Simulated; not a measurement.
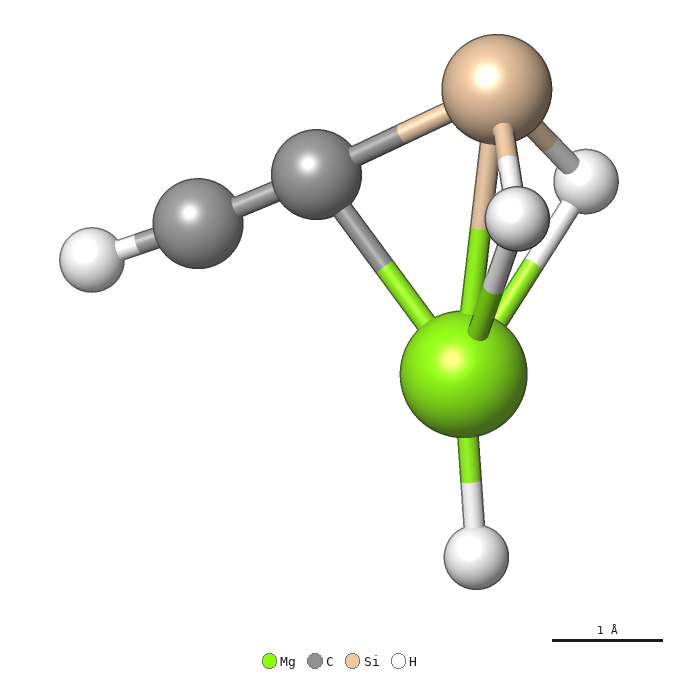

Source: calculation with the program.

Every bond is drawn as one stick, whatever its order.

### Count the atoms of each element.

C₂H₄MgSi, 8 atoms: 2 carbon, 4 hydrogen, 1 magnesium and 1 silicon.

### Count the bonded pairs by element.

3 Mg–H, 2 Si–H, 1 C–Mg, 1 C–C, 1 C–H, 1 Mg–Si, 1 C–Si. Sticks follow a distance rule.

### Give the symmetry (Schoenflies symbol).

Cs.

### How many sets of symmetry-equivalent atoms are there?

7: 1 Mg, 1 C, 1 C, 1 Si, 2 H, 1 H, 1 H.

Time and hardware: the run behind this (8 atoms in its input) took 77 s of wall time on 2 threads of Arm Neoverse V1. The host was shared, and the program was a development build.
